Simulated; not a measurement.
## Electronic structure of CH$_{3}$F$_{3}$STi (Ti(SMe)F3) in real space

```csv
atom,x (Å),y (Å),z (Å)
Ti,-0.3821,0.8198,-1.1901
S,-0.5286,0.8365,1.0560
C,0.3430,-0.7602,1.2697
H,-0.2368,-1.5839,0.8303
H,0.4421,-0.9290,2.3505
H,1.3470,-0.7234,0.8236
F,1.3028,0.7288,-1.6041
F,-1.1464,2.2493,-1.7848
F,-1.1410,-0.6379,-1.7509
```

Geometry: PBE0-D4/def2-SVP.

Computed with RKS PBE0-D4/def2-TZVP.

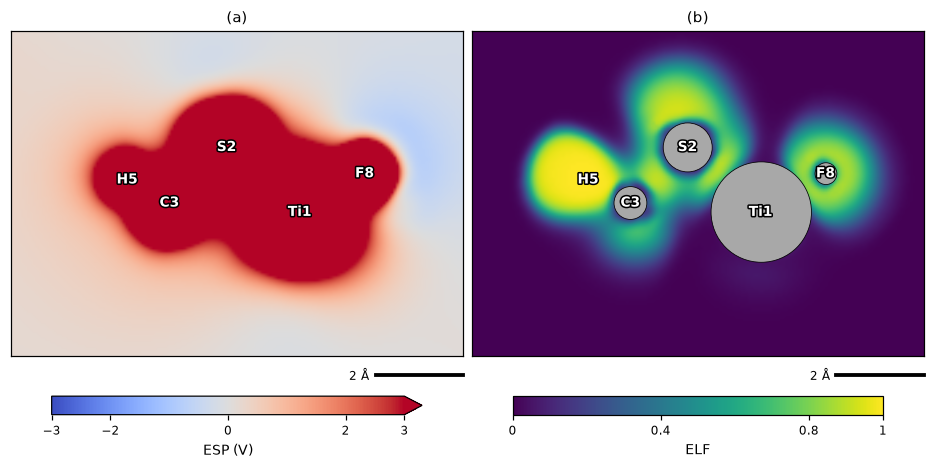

Figure 1. (a) electrostatic potential; (b) electron localisation function on the plane of atoms S2, C3 and H5. Grey discs cover the atomic cores in the ELF map.

Describe what can be read from this map.

Atoms in the plane: Ti, S, C, H and F.
Ti–F (1.73 Å): the ELF peaks at about 0.80 in the valence shell of F, 0.5 Å from its nucleus, and drops to about 0.25 between the two atoms.
C–S (1.83 Å): the ELF peaks at about 0.90 between the atoms: a covalent bond.
Ti–S (2.25 Å): the ELF peaks at about 0.90 in the valence shell of S, 0.9 Å from its nucleus, and is about 0.60 at the midpoint.
C–H (1.10 Å): the ELF climbs to about 1 towards the hydrogen, as it does in any bond to H: a covalent bond by its length.
In this plane, outside the dense part of the molecule, the potential is most negative (−0.8 V) near F8.

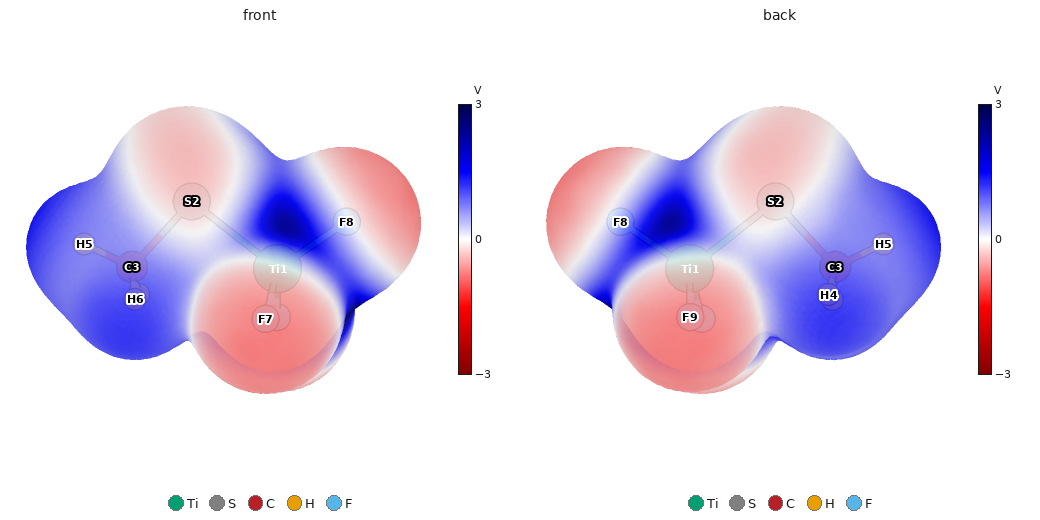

Figure 2. The electrostatic potential painted on the density surface at 0.002 e/bohr³, seen from the front and from behind; the colour scale runs from red (negative) to blue (positive).

Where is the surface potential most negative and most positive?

The most negative region (about −0.7 V, or −16 kcal/mol for a unit charge) lies over F7, F8 and F9, the most positive (about +2.7 V, or +62 kcal/mol for a unit charge) over Ti1.

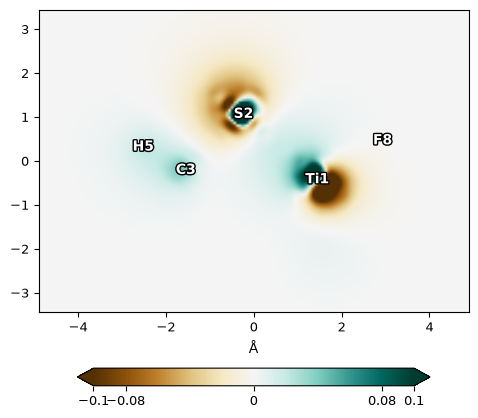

Figure 3. The HOMO on the plane of atoms S2, C3 and H5 (values in Å⁻³ᐟ²; the overall sign is arbitrary).

What is the character of this orbital?

By Hirshfeld shares it lies mainly on S2 (about 70 %), Ti1 (about 15 %) and C3 (about 5 %); largely a lone pair of S2. Its energy is −7.78 eV.

Time and hardware: the PBE0-D4/def2-TZVP single point behind this (9 atoms in its input) took 5.5 s (wall time) on 2 threads of AMD EPYC 7R13. Command: `dft run in.yaml --threads 2 --pin off --events-out ev --progress --plain --max-ram 20480MiB --backend cpu`. The host was shared, and the program was a development build.
